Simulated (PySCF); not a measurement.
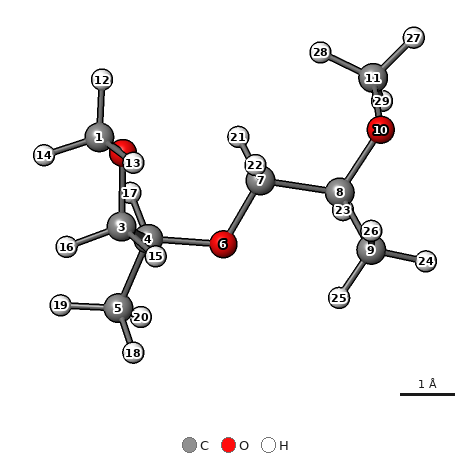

**Figure 1.** The structure (ball-and-stick view, seen at a tilt; atoms are numbered from 1 in the order of the input).

## NMR shielding calculation of C$_{8}$H$_{18}$O$_{3}$

System: C$_{8}$H$_{18}$O$_{3}$.
Method: GIAO PBE0/pcSseg-1 NMR shielding, non-relativistic, gas phase (PySCF 2.14.0).

The geometry comes from this level: GFN2-xTB. Figures and captions count atoms from 1; the log counts them from 0 in places.

Input:
```
{"job": {"xc": "PBE0", "basis": "pcSseg-1", "kind": "nmr", "pop": false}, "charge": 0, "multiplicity": 1}
C      3.037982     0.675943     1.890136
O      2.032456    -0.139421     1.347996
C      2.221783    -0.409312    -0.022212
C      1.078946    -1.301907    -0.532454
C      1.515779    -2.106480    -1.752375
O     -0.051289    -0.553390    -0.926398
C     -0.738415     0.081577     0.128131
C     -2.050204     0.651720    -0.436581
C     -1.755539     1.720808    -1.481770
O     -2.843437     1.249793     0.570185
C     -3.524983     0.355625     1.410918
H      2.798729     0.807781     2.943275
H      3.067537     1.655214     1.395670
H      4.025091     0.205767     1.794340
H      2.238448     0.525748    -0.602566
H      3.184785    -0.922324    -0.169156
H      0.801037    -1.979367     0.292302
H      1.850390    -1.431916    -2.535766
H      2.321082    -2.786783    -1.492116
H      0.671427    -2.677474    -2.127169
H     -0.945920    -0.647755     0.924558
H     -0.144541     0.895070     0.562581
H     -2.605220    -0.177588    -0.905128
H     -2.680473     2.062089    -1.937702
H     -1.102004     1.305387    -2.242142
H     -1.269611     2.567213    -1.004546
H     -4.200452     0.961089     2.013075
H     -2.846076    -0.189037     2.076310
H     -4.107216    -0.370117     0.829465
```

The first line tells a small driver script what to run in PySCF; the rest is the geometry in Å.

Launch command:
```bash
OMP_NUM_THREADS=1 python <driver script> task.json out
```

What the program printed:
```
coarse grid: 23112 points
cycle   1  E = -540.3783099078  dE =  1.232e+00  |g| = 8.918e-01  |ddm| = 4.458e+00
cycle   2  E = -540.2341614760  dE =  1.441e-01  |g| = 1.275e+00  |ddm| = 1.845e+00
cycle   3  E = -540.5282830183  dE = -2.941e-01  |g| = 1.101e-01  |ddm| = 1.185e+00
cycle   4  E = -540.5302650699  dE = -1.982e-03  |g| = 4.208e-02  |ddm| = 8.856e-02
cycle   5  E = -540.5306747828  dE = -4.097e-04  |g| = 6.615e-03  |ddm| = 3.416e-02
cycle   6  E = -540.5306821145  dE = -7.332e-06  |g| = 2.939e-03  |ddm| = 6.362e-03
final grid: 219984 points
cycle   7  E = -540.6315807551  dE = -5.623e-05  |g| = 1.833e-02  |ddm| = 3.873e-02
cycle   8  E = -540.6315184780  dE =  6.228e-05  |g| = 2.648e-02  |ddm| = 2.739e-02
cycle   9  E = -540.6316427700  dE = -1.243e-04  |g| = 1.903e-03  |ddm| = 1.695e-02
cycle  10  E = -540.6316435882  dE = -8.182e-07  |g| = 1.534e-04  |ddm| = 1.846e-03
cycle  11  E = -540.6316435926  dE = -4.408e-09  |g| = 8.003e-05  |ddm| = 2.144e-04
cycle  12  E = -540.6316435937  dE = -1.088e-09  |g| = 3.150e-05  |ddm| = 8.161e-05
cycle  13  E = -540.6316435939  dE = -1.692e-10  |g| = 5.662e-06  |ddm| = 2.592e-05
```

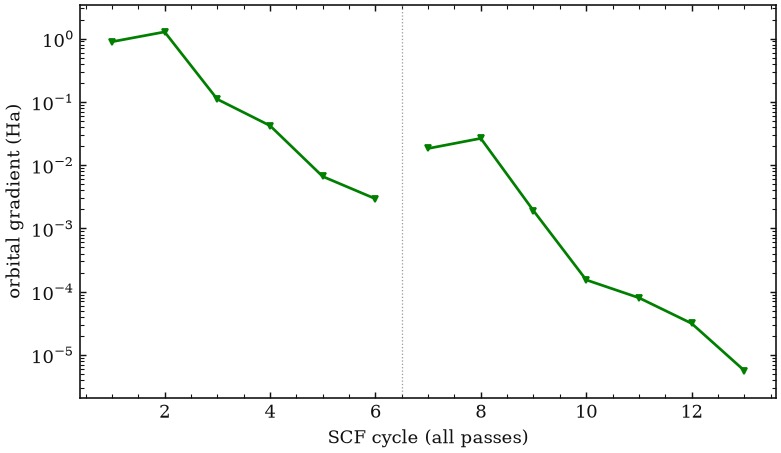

**Figure 2.** Convergence of the self-consistent field: orbital gradient against the SCF cycle. The dotted line marks the change from a coarse to the final integration grid. The first 6 cycles use a coarse grid, the final grid takes over at cycle 7, and the field converges after 13 cycles in all.

```
converged SCF energy = -540.6316435939

GIAO shielding tensors (ppm)
atom      isotropic    diamagn.    paramagn.     s11        s22        s33       span
  0 C      125.876     242.267    -116.391     95.718     97.865    184.046     88.328
  1 O      305.903     402.739     -96.837    274.539    311.493    331.676     57.137
  2 C      101.371     250.133    -148.761     69.813     88.560    145.741     75.928
  3 C      105.770     242.320    -136.551     88.509     90.514    138.287     49.778
  4 C      165.394     247.585     -82.192    142.072    166.872    187.237     45.166
  5 O      265.587     402.300    -136.712    234.165    248.654    313.942     79.777
  6 C      111.926     250.854    -138.928     87.025    100.460    148.293     61.268
  7 C      105.550     251.502    -145.952     80.445     83.629    152.575     72.130
  8 C      164.940     248.631     -83.692    153.331    155.775    185.713     32.382
  9 O      300.038     395.232     -95.194    274.073    289.313    336.728     62.654
 10 C      127.626     244.648    -117.022     92.296    107.369    183.212     90.916
 11 H       27.811      28.959      -1.148     23.743     25.185     34.504     10.761
 12 H       28.370      29.539      -1.168     24.211     26.561     34.339     10.129
 13 H       28.527      27.260       1.266     24.646     25.988     34.947     10.301
 14 H       28.241      34.226      -5.985     26.165     28.488     30.070      3.905
 15 H       28.347      32.408      -4.061     23.766     29.561     31.714      7.948
 16 H       27.949      33.321      -5.372     26.241     26.747     30.858      4.616
 17 H       30.525      30.476       0.049     27.185     28.937     35.453      8.268
 18 H       30.836      29.181       1.655     26.365     28.459     37.685     11.319
 19 H       30.361      30.189       0.172     25.849     28.745     36.489     10.640
 20 H       27.842      35.933      -8.090     23.338     27.939     32.250      8.912
 21 H       28.271      36.327      -8.056     23.020     30.489     31.303      8.284
 22 H       28.478      34.911      -6.433     26.650     28.847     29.937      3.287
 23 H       30.479      29.191       1.288     26.294     27.928     37.214     10.920
 24 H       30.216      32.240      -2.025     24.680     30.940     35.027     10.347
 25 H       30.885      31.705      -0.820     27.876     28.952     35.827      7.951
 26 H       27.874      27.548       0.326     23.789     25.226     34.607     10.818
 27 H       28.023      31.479      -3.457     23.051     27.054     33.963     10.912
 28 H       28.557      28.933      -0.376     25.010     25.939     34.722      9.711
```

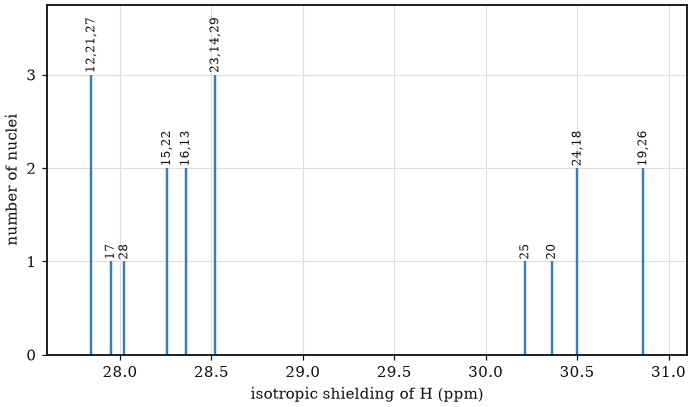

**Figure 3.** Isotropic shieldings of the hydrogen nuclei in this fixed geometry, labelled by atom number; shielding grows to the right, so chemical shift grows to the left. The least shielded is H12 (27.8 ppm), the most shielded H26 (30.9 ppm).

Summary:

```json
{"quantity": "outcome", "value": "converged"}
{"quantity": "total energy", "value": "−540.631644 hartree"}
{"quantity": "HOMO", "value": "−7.11 eV"}
{"quantity": "LUMO", "value": "1.47 eV"}
{"quantity": "dipole moment", "value": "2.04 D"}
{"quantity": "isotropic shielding, C", "value": "101.4 to 165.4 ppm"}
{"quantity": "isotropic shielding, O", "value": "265.6 to 305.9 ppm"}
{"quantity": "isotropic shielding, H", "value": "27.8 to 30.9 ppm"}
{"quantity": "hardware", "value": "1 CPU thread, shared host"}
{"quantity": "wall time", "value": "2 min"}
{"quantity": "peak memory", "value": "1.4 GiB"}
```

Hardware: one thread of Arm Neoverse N1. The machine was shared with other jobs.
